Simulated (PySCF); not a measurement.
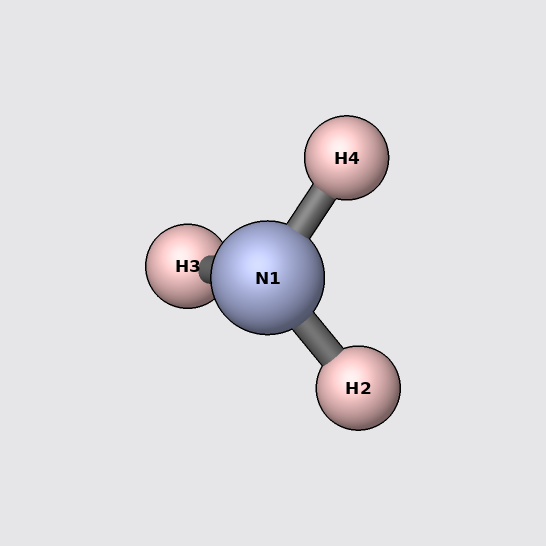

The computed structure is the end point of a GFN2-xTB optimisation. No frequency run is at hand to confirm it as a minimum. Method: GIAO B97-2/pcSseg-3 NMR shielding, non-relativistic, gas phase (PySCF 2.14.0). Principal shieldings σ11 ≤ σ22 ≤ σ33, span Ω = σ33 − σ11, skew κ = 3(σiso − σ22)/Ω.

Give the shielding tensors of the N atoms.

| atom | σ11 | σ22 | σ33 | σiso | Ω | κ |
| --- | --- | --- | --- | --- | --- | --- |
| N1 | 228.1 | 275.7 | 275.7 | 259.8 | 47.5 | −1.00 |

Shieldings and span in ppm.

Run time: the B97-2/pcSseg-3 NMR shielding run behind this (4 atoms in its input) took 2.7 s of wall time on one thread (processor not recorded).
